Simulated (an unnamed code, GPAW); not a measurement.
**stanene bilayer, AA': converging a work function**

Wanted: a convergence study on the slab stanene bilayer, AA'.

Calculated with GPAW 26.7.0 and the unnamed code; unnamed-code plane waves; layer without images along its normal, relaxation of atoms and in-plane cell, with D3(BJ) dispersion, in the first sound run; inputs show where later runs differ.

### 1. Set-up

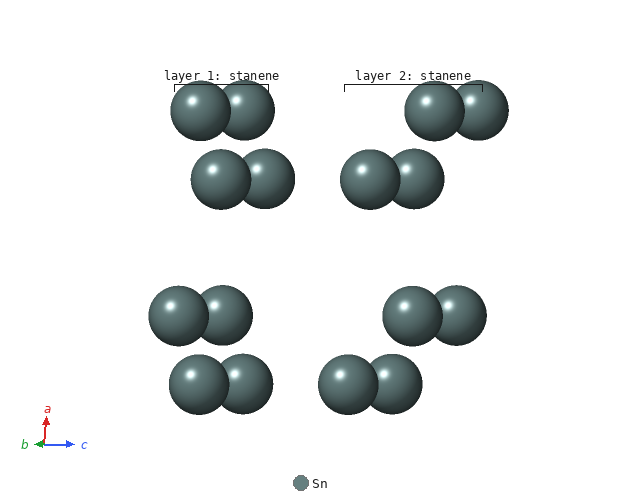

Start, viewed from the side, with the c axis across the page; tin teal. 2×2×1 cells are drawn.

The cell holds 4 atoms: 4 Sn. Cell: a = 4.670 Å, b = 4.670 Å, c = 22.700 Å, α = 90.0°, β = 90.0°, γ = 120.0°. Regions: layer 1: stanene, 2 atoms (2 Sn); layer 2: stanene, 2 atoms (2 Sn). Vacuum lies along c.

### 2. Relaxing the atoms

Forces are removed first; all later runs use this geometry.

input.yaml

```yaml
crystal:
  lattice:
    - [4.67, 0.0, 0.0]
    - [-2.335, 4.0443386357, 0.0]
    - [0.0, 0.0, 22.7000000011]
  atoms:
    - { symbol: Sn, position: [0.6666666667, 0.3333333333, 0.3964757709] }
    - { symbol: Sn, position: [0.3333333333, 0.6666666667, 0.4339207048] }
    - { symbol: Sn, position: [0.3333333333, 0.6666666667, 0.5660792952] }
    - { symbol: Sn, position: [0.6666666667, 0.3333333333, 0.6035242291] }
  periodic: [true, true, false]
kpoints:
  mp_grid: { grid: [9, 9, 1] }
hamiltonian:
  xc: pbe
  dispersion: d3bj
scf:
  occupations: { method: fermi_dirac, width: 0.05 }
relax:
  f_tol: 0.01
  max_steps: 90
  cell: {}
```

Command:

```console
$ dft run input.yaml --threads 4 --pin off --max-ram 8192MiB --backend cpu --events-out ev --progress --plain --runs-dir out
```

Numbers of over 12 decimals in the logs are rounded to 6 here.

Log:

```text
Warning: crystal.periodic: the lattice vector that does not repeat stood 0.000° off the slab's normal, 22.700 Å along it as the deck builds it. The run solves the slab on a vector along the normal, 33.200 Å long, with every atom where it was (on the deck's vector they left 18.00 Å outside them, and the widest stretch free of ions among them is 3.00 Å). A fractional position that the run reports is one of the run's ce [...]
crystal.periodic: the lattice vector that does not repeat stood 0.000° off the slab's normal, 22.700 Å along it as the deck builds it. The run solves the slab on a vector along the normal, 33.200 Å long, with every atom where it was (on the deck's vector they left 18.00 Å outside them, and the widest stretch free of ions among them is 3.00 Å). A fractional position that the run reports is one of the run's cell, which [...]
Engine: dft, x86_64-unknown-linux-gnu
Pseudopotentials: kind: paw
Pseudopotential: Sn, paw, valence charge 14, recommended cutoff 420 eV (normal), Sn.paw
Functional definition: PBE
  parameter kappa = 0.804
  parameter beta = 0.066725
  exchange = pbe_x(kappa = kappa, mu = beta*pi^2/3)
  correlation = pbe_c(beta = beta)
Crystal: 4 atoms, lattice volume = 627.050 Å³
Basis set: ecut = 420 eV, 12273 PW (Γ), exchange–correlation on 64×64×450 points (8 copies of the dense FFT grid, shifted against one another)
Bands: 34, of which v1, the nominal top of the filled ones, is band 28 counted from 1 (27 counted from 0)
Symmetry: 12 space group operations
Space group: P-6m2 (ITA 187), of the structure as read, at distance tolerance 8.6e-5 Å
k-points: 12 of 81 (time reversal used)
Non-local potential: Sn, projectors of the file, l = 0: 2, l = 1: 2, l = 2: 2, l = 3: 2
PAW form: soft (Blöchl's): semilocal exchange-correlation on the pseudo side does not see the compensation charge
PAW one-centre angular grid: Sn, 590 points (default); XC on 64 Gauss nodes
Initial density: superposition of atomic densities (neutral atoms: chi_scale 0, normalization atom), corrected by the library's trained network
Initial wavefunctions: pseudopotential atomic-orbital guess
Functional: x = pbe(κ = 0.804, μ = 0.219515), c = pbe(β = 0.066725)
SCF iter   1: F=—  HF=-24096.229107 eV  |F-HF|=—  |Δ(HF+E_count)|=         —  Δρ=1.37e-3  dr2=3.71e-2  ethr=1.77e-3  ⟨swp⟩=10.9  Hψ=2302  notcnv=0  defer=1
preconditioner: auto → LDOS  [metal: Δε(μ)=0.071 eV  Ē_g=18.958 eV  σ=0.050 eV  W_gap=0.34  n_scr=84 (ndim 8)  ℏωp=11.1 eV  f_vac=0.733  D(μ)=4.29/eV (n_scr^D=10)  β→1.0]
SCF iter   2: F=—  HF=-24096.223226 eV  |F-HF|=—  |Δ(HF+E_count)|=   5.88e-3  Δρ=1.04e-3  dr2=1.18e-2  ethr=6.62e-5  ⟨swp⟩=3.8  Hψ=1125  notcnv=0  defer=9
SCF iter   3: F=—  HF=-24096.221612 eV  |F-HF|=—  |Δ(HF+E_count)|=   1.61e-3  Δρ=4.85e-4  dr2=4.64e-3  ethr=2.11e-5  ⟨swp⟩=2.5  Hψ=829  notcnv=0  defer=9
SCF iter   4: F=—  HF=-24096.220796 eV  |F-HF|=—  |Δ(HF+E_count)|=   8.17e-4  Δρ=1.99e-4  dr2=9.47e-4  ethr=8.29e-6  ⟨swp⟩=2.8  Hψ=811  notcnv=0  defer=9
SCF iter   5: F=—  HF=-24096.220641 eV  |F-HF|=—  |Δ(HF+E_count)|=   1.55e-4  Δρ=4.86e-5  dr2=3.64e-5  ethr=1.69e-6  ⟨swp⟩=3.2  Hψ=771  notcnv=0  defer=9
SCF iter   6: F=—  HF=-24096.220645 eV  |F-HF|=—  |Δ(HF+E_count)|=   4.44e-6  Δρ=1.52e-5  dr2=3.88e-6  ethr=6.51e-8  ⟨swp⟩=3.2  Hψ=941  notcnv=0  defer=9
SCF iter   7: F=—  HF=-24096.220646 eV  |F-HF|=—  |Δ(HF+E_count)|=   1.19e-6  Δρ=3.00e-6  dr2=1.03e-7  ethr=1.79e-10  ⟨swp⟩=5.9  Hψ=2366  notcnv=0
SCF iter   8: F=-24096.220647 eV  HF=-24096.220647 eV  |F-HF|=1.25e-8  |Δ(HF+E_count)|=   2.02e-7  Δρ=7.92e-7  dr2=6.11e-9  ethr=1.79e-10  ⟨swp⟩=5.6  Hψ=1377  notcnv=0
SCF 1 converged in 8 iterations: F = -24096.220647 eV  dr2 = 6.11e-9
  greatest PAW one-centre occupation: 0.991 electrons in one spin orbital (limit 2), on the Sn atom at site 0 (counted from 0), in its partial waves of l = 2
relax step   1: F+E_penalty+E_count = -24096.22064661 eV  Δ(F+E_penalty+E_count) = +0.000e0 eV  max|allowed force component| = 2.547e-1 eV/Å  Δτ_max = 0.0000 Å  P = +0.188 N/m  Ω = 627.050 Å³  fix = [c, alpha, beta]  reactions: c +0.000 N/m  (8 SCF iters, dr2 threshold 1.00e-7 eV, accepted)
Crystal: 4 atoms, lattice volume = 621.789 Å³
Basis set: ecut = 420 eV, 12201 PW (Γ), exchange–correlation on 64×64×450 points (8 copies of the dense FFT grid, shifted against one another)
Initial density: handed on by an earlier stage of this run
Initial wavefunctions: those handed on with the density
iter 1 solved again at ethr=1.55e-5 eV; its pass at ethr=3.10e-3 eV (dr2=8.70e-3 eV) is discarded
SCF iter   1: F=—  HF=-24096.248144 eV  |F-HF|=—  |Δ(HF+E_count)|=         —  Δρ=1.41e-3  dr2=8.44e-3  ethr=1.55e-5  ⟨swp⟩=3.2  Hψ=2841  notcnv=0
preconditioner: auto → LDOS  [metal: Δε(μ)=0.088 eV  Ē_g=18.884 eV  σ=0.050 eV  W_gap=0.37  n_scr=84 (ndim 8)  ℏωp=11.1 eV  f_vac=0.727  D(μ)=4.46/eV (n_scr^D=12)  β→1.0]
SCF iter   2: F=—  HF=-24096.248052 eV  |F-HF|=—  |Δ(HF+E_count)|=   9.26e-5  Δρ=6.66e-4  dr2=3.81e-3  ethr=1.51e-5  ⟨swp⟩=2.5  Hψ=822  notcnv=0
SCF iter   3: F=—  HF=-24096.246916 eV  |F-HF|=—  |Δ(HF+E_count)|=   1.14e-3  Δρ=2.45e-4  dr2=5.08e-4  ethr=6.81e-6  ⟨swp⟩=3.0  Hψ=882  notcnv=0
SCF iter   4: F=—  HF=-24096.246867 eV  |F-HF|=—  |Δ(HF+E_count)|=   4.85e-5  Δρ=7.17e-5  dr2=4.99e-5  ethr=9.08e-7  ⟨swp⟩=2.4  Hψ=766  notcnv=0
SCF iter   5: F=—  HF=-24096.246872 eV  |F-HF|=—  |Δ(HF+E_count)|=   5.07e-6  Δρ=3.07e-5  dr2=7.03e-6  ethr=8.91e-8  ⟨swp⟩=2.4  Hψ=765  notcnv=0
SCF iter   6: F=—  HF=-24096.246871 eV  |F-HF|=—  |Δ(HF+E_count)|=   1.71e-6  Δρ=7.53e-6  dr2=7.94e-7  ethr=1.25e-8  ⟨swp⟩=3.1  Hψ=939  notcnv=0
SCF iter   7: F=-24096.246871 eV  HF=-24096.246871 eV  |F-HF|=1.81e-8  |Δ(HF+E_count)|=   2.96e-7  Δρ=2.14e-6  dr2=6.47e-8  ethr=7.14e-10  ⟨swp⟩=6.4  Hψ=1691  notcnv=0
SCF 2 converged in 7 iterations: F = -24096.246871 eV  dr2 = 6.47e-8
relax step   2: F+E_penalty+E_count = -24096.24687095 eV  Δ(F+E_penalty+E_count) = -2.622e-2 eV  max|allowed force component| = 4.981e-2 eV/Å  Δτ_max = 0.1089 Å  P = -0.645 N/m  Ω = 621.789 Å³  energy of the carried Pulay correction = +1.887e-4 eV  fix = [c, alpha, beta]  reactions: c -0.000 N/m  (7 SCF iters, dr2 threshold 4.00e-7 eV, accepted)
Crystal: 4 atoms, lattice volume = 614.154 Å³
Basis set: ecut = 420 eV, 12021 PW (Γ), exchange–correlation on 64×64×450 points (8 copies of the dense FFT grid, shifted against one another)
iter 1 solved again at ethr=1.27e-6 eV; its pass at ethr=3.10e-3 eV (dr2=7.12e-4 eV) is discarded
SCF iter   1: F=—  HF=-24096.253342 eV  |F-HF|=—  |Δ(HF+E_count)|=         —  Δρ=2.86e-4  dr2=6.94e-4  ethr=1.27e-6  ⟨swp⟩=3.5  Hψ=3033  notcnv=0
preconditioner: auto → LDOS  [metal: Δε(μ)=0.019 eV  Ē_g=18.893 eV  σ=0.050 eV  W_gap=0.09  n_scr=72 (ndim 8)  ℏωp=11.2 eV  f_vac=0.726  D(μ)=4.27/eV (n_scr^D=10)  β→1.0]
SCF iter   2: F=—  HF=-24096.253208 eV  |F-HF|=—  |Δ(HF+E_count)|=   1.34e-4  Δρ=1.23e-4  dr2=1.04e-4  ethr=1.24e-6  ⟨swp⟩=2.1  Hψ=746  notcnv=0
SCF iter   3: F=—  HF=-24096.253232 eV  |F-HF|=—  |Δ(HF+E_count)|=   2.37e-5  Δρ=6.82e-5  dr2=6.26e-5  ethr=1.86e-7  ⟨swp⟩=3.0  Hψ=828  notcnv=0
SCF iter   4: F=—  HF=-24096.253219 eV  |F-HF|=—  |Δ(HF+E_count)|=   1.30e-5  Δρ=1.84e-5  dr2=6.54e-6  ethr=1.12e-7  ⟨swp⟩=2.2  Hψ=734  notcnv=0
SCF iter   5: F=—  HF=-24096.253219 eV  |F-HF|=—  |Δ(HF+E_count)|=   3.25e-7  Δρ=6.97e-6  dr2=6.59e-7  ethr=1.17e-8  ⟨swp⟩=3.1  Hψ=799  notcnv=0
SCF iter   6: F=-24096.253219 eV  HF=-24096.253219 eV  |F-HF|=1.49e-8  |Δ(HF+E_count)|=   3.57e-8  Δρ=2.41e-6  dr2=6.96e-8  ethr=7.14e-10  ⟨swp⟩=6.6  Hψ=1717  notcnv=0
SCF 3 converged in 6 iterations: F = -24096.253219 eV  dr2 = 6.96e-8
relax step   3: F+E_penalty+E_count = -24096.25321854 eV  Δ(F+E_penalty+E_count) = -6.348e-3 eV  max|allowed force component| = 4.352e-2 eV/Å  Δτ_max = 0.0206 Å  P = -0.347 N/m  Ω = 614.154 Å³  energy of the carried Pulay correction = +4.655e-4 eV  fix = [c, alpha, beta]  reactions: c -0.000 N/m  (6 SCF iters, dr2 threshold 4.00e-7 eV, accepted)
[...]
relax step   4: F+E_penalty+E_count = -24096.25526628 eV  Δ(F+E_penalty+E_count) = -2.048e-3 eV  max|allowed force component| = 2.313e-2 eV/Å  Δτ_max = 0.0063 Å  P = +0.081 N/m  Ω = 607.496 Å³  energy of the carried Pulay correction = +7.096e-4 eV  fix = [c, alpha, beta]  reactions: c +0.000 N/m  (6 SCF iters, dr2 threshold 1.39e-7 eV, accepted)
[...]
relax step   5: F+E_penalty+E_count = -24096.25542240 eV  Δ(F+E_penalty+E_count) = -1.561e-4 eV  max|allowed force component| = 8.360e-3 eV/Å  Δτ_max = 0.0077 Å  P = +0.004 N/m  Ω = 607.616 Å³  energy of the carried Pulay correction = +7.052e-4 eV  fix = [c, alpha, beta]  reactions: c +0.000 N/m  (6 SCF iters, dr2 threshold 3.34e-8 eV, accepted)
Initial wavefunctions: pseudopotential atomic-orbital guess (no wavefunctions were taken with the density)
iter 1 solved again at ethr=8.32e-8 eV; its pass at ethr=3.10e-3 eV (dr2=4.66e-5 eV) is discarded
SCF iter   1: F=—  HF=-24096.254725 eV  |F-HF|=—  |Δ(HF+E_count)|=         —  Δρ=1.49e-5  dr2=2.34e-7  ethr=8.32e-8  ⟨swp⟩=6.3  Hψ=4148  notcnv=0
SCF iter   2: F=—  HF=-24096.254749 eV  |F-HF|=—  |Δ(HF+E_count)|=   2.36e-5  Δρ=5.36e-6  dr2=1.03e-7  ethr=4.17e-10  ⟨swp⟩=3.4  Hψ=1080  notcnv=0
SCF iter   3: F=—  HF=-24096.254749 eV  |F-HF|=—  |Δ(HF+E_count)|=   5.25e-8  Δρ=1.02e-6  dr2=4.69e-9  ethr=1.84e-10  ⟨swp⟩=2.2  Hψ=781  notcnv=0
SCF iter   4: F=—  HF=-24096.254749 eV  |F-HF|=—  |Δ(HF+E_count)|=   2.81e-9  Δρ=1.51e-7  dr2=2.33e-10  ethr=8.38e-12  ⟨swp⟩=3.0  Hψ=868  notcnv=0
SCF iter   5: F=—  HF=-24096.254749 eV  |F-HF|=—  |Δ(HF+E_count)|=   1.18e-9  Δρ=6.43e-8  dr2=5.77e-11  ethr=1.00e-12  ⟨swp⟩=2.3  Hψ=778  notcnv=0
SCF iter   6: F=-24096.254749 eV  HF=-24096.254749 eV  |F-HF|=9.09e-11  |Δ(HF+E_count)|=  1.35e-10  Δρ=1.99e-8  dr2=1.28e-11  ethr=1.00e-12  ⟨swp⟩=9.2  Hψ=2406  notcnv=0
SCF 6 converged in 6 iterations: F = -24096.254749 eV  dr2 = 1.28e-11
relax step   6: F+E_penalty+E_count = -24096.25474901 eV  Δ(F+E_penalty+E_count) = +6.734e-4 eV  max|allowed force component| = 8.227e-3 eV/Å  Δτ_max = 0.0000 Å  P = +0.003 N/m  Ω = 607.616 Å³  fix = [c, alpha, beta]  reactions: c +0.000 N/m  stress off target by 2.65e-3 N/m on what of the cell is left free  SCF on the basis re-selected at this cell (its energy is not comparable with the rows above)  (6 SCF iters)
basis re-selected at this cell: Δ(F+E_penalty+E_count) = +6.734e-4 eV, ΔP = -0.001 N/m vs the last step (what re-selecting the basis moved, of the pressure what is left beyond the Pulay correction that the steps carried, after the strain that the cell walked since its last selection, with what the two solves' SCF thresholds leave and, on support functions, any second-order correction that the steps lacked; it is no m [...]
SCF converged after 6 iterations
Free energy (F): -24096.254749 eV
Harris-Foulkes:  -24096.254749 eV  (|F-HF|=9.09e-11)
Internal energy: -24096.221948 eV  (E = F + TS)
E sigma→0 (E₀):  -24096.238349 eV
Entropy (-TS):   -0.032801 eV (-8.200 meV/atom)
Fermi energy:    -4.482441 eV
--- Per-component energies (eV) ---
  E_band       = -1153.654525
  E_kinetic    = 744.909995
  E_local      = -95905.631217  (includes V_loc(G=0)·N_el)
  E_nonlocal   = -129.060440
  E_hartree    = 47969.773249
  E_xc         = -1527.048483
  E_vxc        = -379.890461  (∫ρ·V_xc dr)
  E_paw        = -16546.623335  (= ΣΔE_a)
  E_vpaw       = -1423.528033  (= ΣTr[D̂ρ^β])
  E_aug_tail   = -0.000002  (compensation charges beyond the density's cutoff)
  E_ewald      = 41298.347896
  E_disp       = -0.889611  (pairwise vdW)
  E_smearing   = -0.032801  (= −TS)
  E_closure    = -0.000000  (closes the sum)
  Σ components = -24096.254749   (vs F -24096.254749, Δ=0.00e0)
--- Forces (eV/Å), atoms counted from 1 ---
  atom   1  Sn    -0.00000000     0.00000000     0.00636804
  atom   2  Sn     0.00000000    -0.00000000    -0.00822687
  atom   3  Sn     0.00000000    -0.00000000     0.00822687
  atom   4  Sn    -0.00000000     0.00000000    -0.00636804
  max |Σ_I F_I| component: 3.01e-17 eV/Å
--- 2D stress c σ (N/m, compression-positive) ---
        0.002653       0.000000       0.000000
        0.000000       0.002653       0.000000
        0.000000       0.000000       0.000000
  P = ½ c Tr σ = 0.0027 N/m
--- Relaxed structure (5 steps of the walk, 5 accepted, 1 SCFs on fresh bases) ---
  F+E_penalty+E_count = -24096.25474901 eV   max|allowed force component| = 8.227e-3 eV/Å   (the final SCF, on the basis selected at the relaxed cell)
  cell:  # Å, volume = 607.6160 Å³
    - [4.597061, 0, 0.0]
    - [-2.298530, 3.981171, 0.0]
    - [0.0, 0.0, 33.200000]
  atoms:
    - { symbol: Sn, position: [0.666667, 0.333333, 0.266856] }
    - { symbol: Sn, position: [0.333333, 0.666667, 0.297564] }
    - { symbol: Sn, position: [0.333333, 0.666667, 0.386171] }
    - { symbol: Sn, position: [0.666667, 0.333333, 0.416879] }
```

The job ended after 19 s (4 threads of AMD EPYC 9R14 (Zen 4), shared host; peak memory 1 GiB).

Relaxation path:

```tsv
step	energy less that of the first step (eV)	largest force component (eV/Å)	volume (Å³)
1	0.0000	0.2547	627.05
2	-0.0262	0.0498	621.79
3	-0.0326	0.0435	614.15
4	-0.0346	0.0231	607.50
5	-0.0348	0.0084	607.62
6*	-0.0341	0.0082	607.62
```

Relaxation steps marked * repeat the geometry before them on a plane-wave basis chosen anew for their cell, so energy and pressure can jump there.

Forces are held to the 12 operations that the run works with; a distortion that breaks them can't arise in this run.

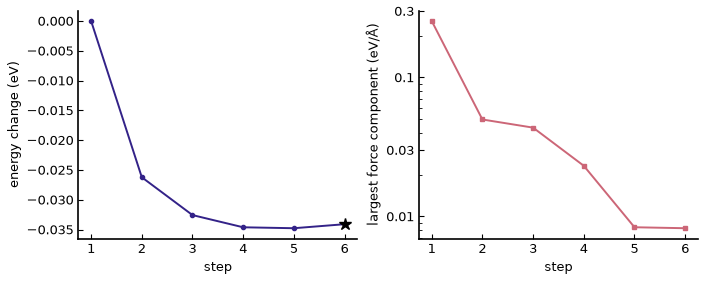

Energy and largest force along the relaxation. Stars mark steps on a basis chosen anew.

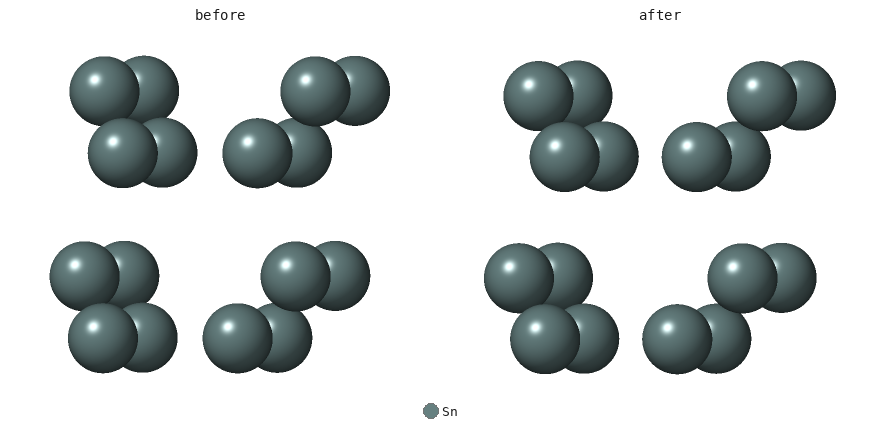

Before and after, at one scale.

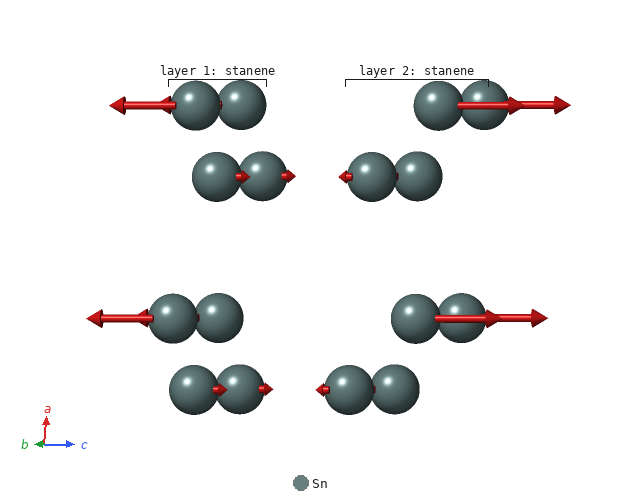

Displacements in the relaxation, exaggerated, measured against the changing cell; the longest in the cell stands for 0.14 Å. 2×2×1 cells are drawn.

```tsv
cell as run	before	after	change
a (Å)	4.670	4.597	-1.6 %
b (Å)	4.670	4.597	-1.6 %
```

The atoms that moved most (Å, along periodic axes as changes of fractional coordinates times the final cell, across vacuum about the mean position):

```tsv
atom	dx	dy	dz	length
Sn1	0.000	0.000	-0.140	0.140
Sn4	0.000	0.000	0.140	0.140
Sn2	0.000	0.000	0.029	0.029
Sn3	0.000	0.000	-0.029	0.029
```

Final coordinates:

```xyz
4
Lattice="4.5971 0.0000 0.0000 -2.2985 3.9812 0.0000 0.0000 0.0000 33.2000" Properties=species:S:1:pos:R:3
Sn    2.2985    1.3271    8.8596
Sn    0.0000    2.6541    9.8791
Sn    0.0000    2.6541   12.8209
Sn    2.2985    1.3271   13.8404
```

This step gave:

```
free energy         : -24096.2547 eV
smearing term TS    : 0.03280 eV
symmetry operations : 12
```

The relaxation lowered the energy of the cell by 0.0341 eV.

(Part 1 of 3 ends here.)

[Logs are printed without paths, hosts, clocks, repeated set-up lines and the standing remarks that a program may print on its own settings, such as how far it seeks lower states.]

[Hosts, paths, dates, database ids (printed as entryN), source tags and the programs' standing remarks are cut or masked in the printed files.]
